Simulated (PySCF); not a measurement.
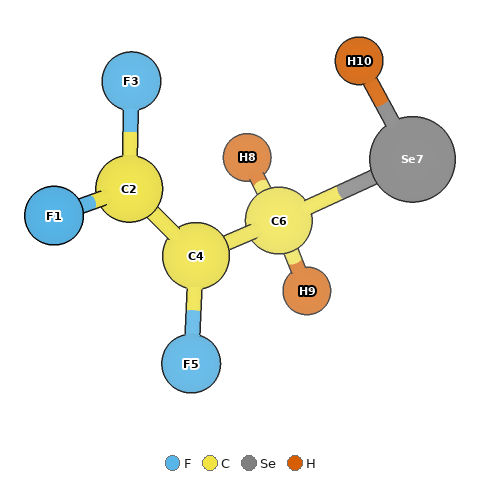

Geometry used (C₃H₃F₃Se, SMILES FC(F)=C(F)C[SeH]).

Kohn-Sham orbital energies near the frontier, PBE0/def2-SVPD, PySCF, at a GFN2-xTB geometry (no frequency check), isolated molecule; empty levels in grey, levels within 0.03 eV side by side.

Where do the frontier orbitals lie?

Answer. HOMO at −6.90 eV, LUMO at −0.88 eV, 6.01 eV apart.

On which atoms do HOMO and LUMO mostly sit?

Answer. HOMO: Se7 70 %, C4 7 %, C6 6 %. LUMO: Se7 44 %, C6 17 %, C2 12 % (Löwdin shares).

List the levels with the atoms that carry most of them (a dash for levels above zero or within 0.03 eV of another, where shares mean little).

Answer.
| orbital | energy (eV) | Löwdin shares |
| --- | --- | --- |
| LUMO+1 | −0.14 | Se7 43 %, H10 16 %, C6 8 % |
| LUMO | −0.88 | Se7 44 %, C6 17 %, C2 12 % |
| HOMO | −6.90 | Se7 70 %, C4 7 %, C6 6 % |
| HOMO−1 | −7.57 | C4 22 %, C2 22 %, Se7 18 % |
| HOMO−2 | −9.96 | Se7 57 %, C6 16 %, H10 11 % |

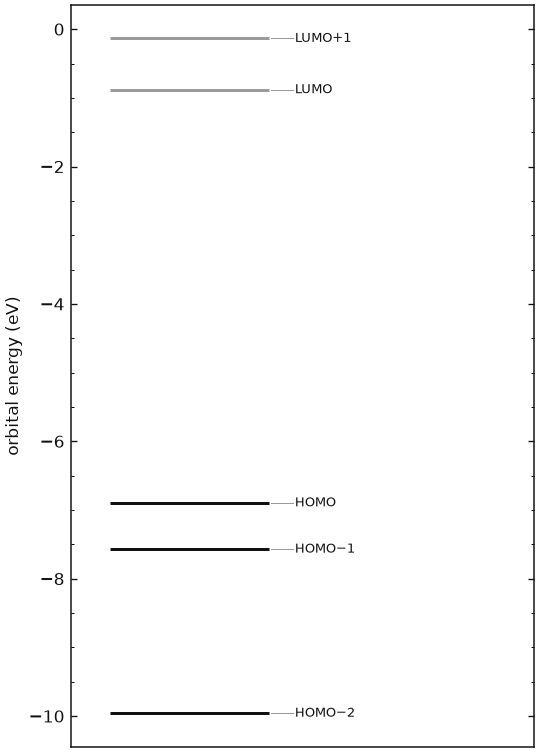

Note: the tight-binding geometry is rougher than a DFT one and adds to the error; spin-orbit coupling is left out, and with Se it can shift these levels and split any degenerate set; one conformer of a flexible molecule; empty levels above zero depend strongly on the basis.

Cost: the TDDFT PBE0/def2-SVPD run behind this (10 atoms in its input) took 33 s (wall time) on one thread of Arm Neoverse V1, with a peak memory of 0.81 GiB. The host was shared, so the time is rough.
